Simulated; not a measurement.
C2H4OS: several calculations on one system

### Relaxation

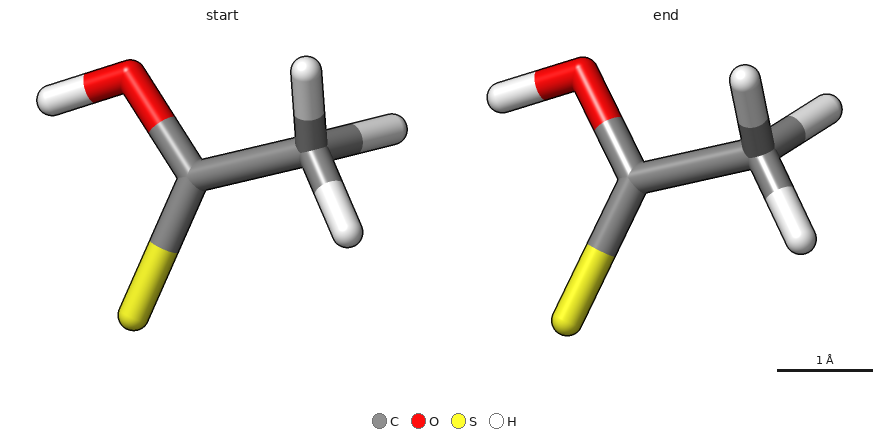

The structure of C₂H₄OS before (left) and after (right) a relaxation, at one scale.

A stick model, seen at a tilt.

The run was meant to prepare an end point of a later path (hydrogen shift) calculation, from a guessed geometry; whether the relaxed structure still is that end point isn't judged here.

The calculation used RKS revPBE-D4/def2-SVPD. Set-up: no spin polarisation; force threshold 0.02 eV/Å; at most 50 steps.

**Summarise the run.**

The energy falls by 0.281 eV in 10 accepted moves (14 points after the start). The largest force component goes from 2.4 to 0.004 eV/Å. The line search rejected the trial steps at points 7, 9, 10, 13 of the run, counted from 0. The largest move after the best rigid fit is that of the S atom, 0.25 Å. By element the largest moves are S 0.25 Å, H 0.23 Å, O 0.13 Å, C 0.05 Å. Among the contacts that change: C–H 1.048 → 1.109 Å, C–C 1.455 → 1.503 Å, C–H 1.156 → 1.109 Å, H–O 0.944 → 0.981 Å. Among the angles between lasting bonds that change: H–C–H 104.4° → 109.8°, O–C–S 117.4° → 122.4°, C–C–H 114.5° → 109.7°. Cost: 22 s on 2 threads of Intel(R) Xeon(R) Platinum 8375C CPU @ 2.90GHz (Ice Lake), with other jobs on the host, peak memory 0.17 GiB.

### Relaxation

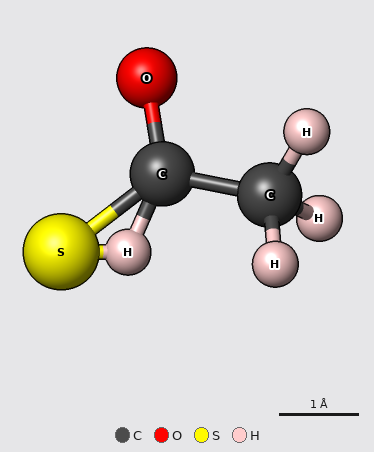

Starting structure of C2H4OS. A ball-and-stick model, seen at a tilt.

The run was meant to prepare an end point of a later path (hydrogen shift) calculation, from a guessed geometry; whether the relaxed structure still is that end point isn't judged here.

Method: RKS revPBE-D4/def2-SVPD.

Input
```yaml
crystal:
  periodic: [false, false, false]
  atoms:
    - { symbol: C, position_ang: [0.1711, 0.9378, -0.0416] }
    - { symbol: C, position_ang: [-0.1025, -0.4855, -0.1678] }
    - { symbol: O, position_ang: [0.0449, -1.1758, 0.9518] }
    - { symbol: S, position_ang: [-0.5172, -1.3089, -1.5064] }
    - { symbol: H, position_ang: [0.9747, 1.1715, 0.5895] }
    - { symbol: H, position_ang: [-0.7709, 1.4703, 0.3646] }
    - { symbol: H, position_ang: [0.3653, 1.4304, -1.025] }
    - { symbol: H, position_ang: [-0.63724, -0.55065, -1.11538] }
basis:
  gaussian: { orbitals: def2-SVPD }
hamiltonian:
  xc: revpbe
  dispersion: d4
relax:
  f_tol: 0.02
  max_steps: 50
```

Run as
```bash
dft run input.yaml --threads 2 --pin off --max-ram 3072MiB --backend cpu --events-out ev --progress --plain --runs-dir out
```

### Where does the relaxation end?

The largest move after the best rigid fit is that of H8, 1.00 Å. Largest moves by element: H 1.00 Å, O 0.54 Å, S 0.41 Å, C 0.36 Å. Some distances before and after: C2–H8 1.090 → 2.418 Å, S4–H8 0.862 → 1.363 Å, C2–S4 1.625 → 1.828 Å, C2–O3 1.324 → 1.214 Å. Bonds break, among them: C2–H8 (1.09 → 2.42 Å). Bond angles that change, for instance: C2–S4–H8 38.4° → 97.5°, C1–C2–S4 128.0° → 116.6°, C1–C2–O3 114.6° → 124.8°. Among other motions, groups turn about C1–C2 by about 40°, C2–S4 by about 35°. After 16 accepted moves (18 points after the start) the energy has fallen by 1273.4 kJ/mol. The largest force component goes from 48 to 0.018 eV/Å. The line search rejected the trial steps at points 13, 16 of the run, counted from 0. The run took 27 s on 2 threads of Intel(R) Xeon(R) Platinum 8375C CPU @ 2.90GHz (Ice Lake), on a shared host, peak memory 0.17 GiB.

History of the run:

```
step  E − E(0), kJ/mol  largest force component, eV/Å      note
   0              0.00                        48.3181          
   1           -809.79                        12.5729          
   2          -1068.11                         3.4421          
   3          -1151.72                         1.8966          
   4          -1194.65                         1.7103          
   5          -1229.34                         1.3686          
   6          -1250.47                         0.8549          
   7          -1259.35                         1.1400          
   8          -1261.40                         1.2901          
   9          -1269.98                         0.7439          
  10          -1271.51                         0.4270          
  11          -1272.93                         0.1080          
  12          -1273.21                         0.0208          
  13          -1272.49                         0.3886  rejected
  14          -1273.27                         0.0570          
  15          -1273.37                         0.1013          
  16          -1272.41                         0.3114  rejected
  17          -1273.43                         0.0072          
  18          -1273.44                         0.0183
```

Final geometry:

```xyz
8

C     0.1831    0.9579    0.0400
C     0.0978   -0.5547    0.1214
O     0.5775   -1.2284    1.0104
S    -0.8008   -1.3973   -1.2289
H     0.7542    1.3326    0.9075
H    -0.8331    1.3990    0.0414
H     0.6826    1.2650   -0.8997
H    -1.1331   -0.2849   -1.9424
```

After the run, drawn alike:

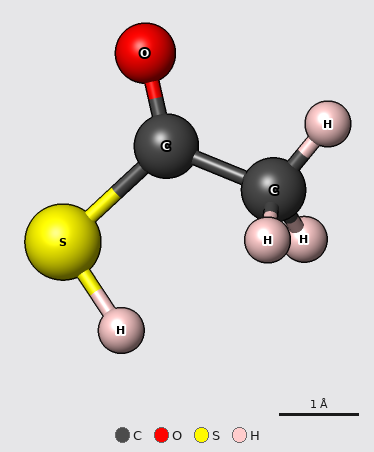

### Path

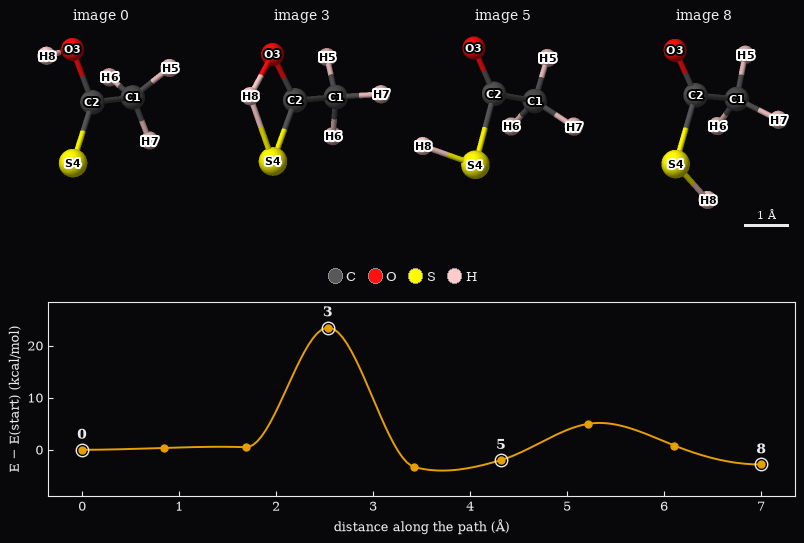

A nudged-elastic-band calculation for C$_{2}$H$_{4}$OS. Images are numbered from 0 (start) to 8 (end). Style: ball-and-stick. Shown from a free direction.

The calculation used RKS revPBE-D4/def2-SVPD. Settings: 7 movable images; climbing image; force threshold 0.05 eV/Å; iteration limit 60; starting path through a guess of the saddle point.

What happens along the path, and what is the barrier?

The path has more than one stage, and so few images may leave a stage unresolved. Breaking: O3–H8 (0.98 → 1.36 at the top → 3.54 Å). Forming: S4–H8 (2.57 → 1.66 at the top → 1.36 Å). Forward barrier 23.5 kcal/mol, backward barrier 26.3 kcal/mol, with image 3 at the top; the reaction energy is −2.8 kcal/mol. Image 4 lies below both ends, at −3.3 kcal/mol, which points to an intermediate minimum that so few images don't resolve. The profile has 2 maxima (images 3, 6) with a dip at image 4 (−3.3 kcal/mol), so the process runs in steps. The band converged in 23 iterations. The largest component of the band force went from 190 to 0.047 eV/Å. The climbing image converged on the top of the path. Its vibrational analysis gives one imaginary mode (1517i cm⁻¹), as a transition state must have.
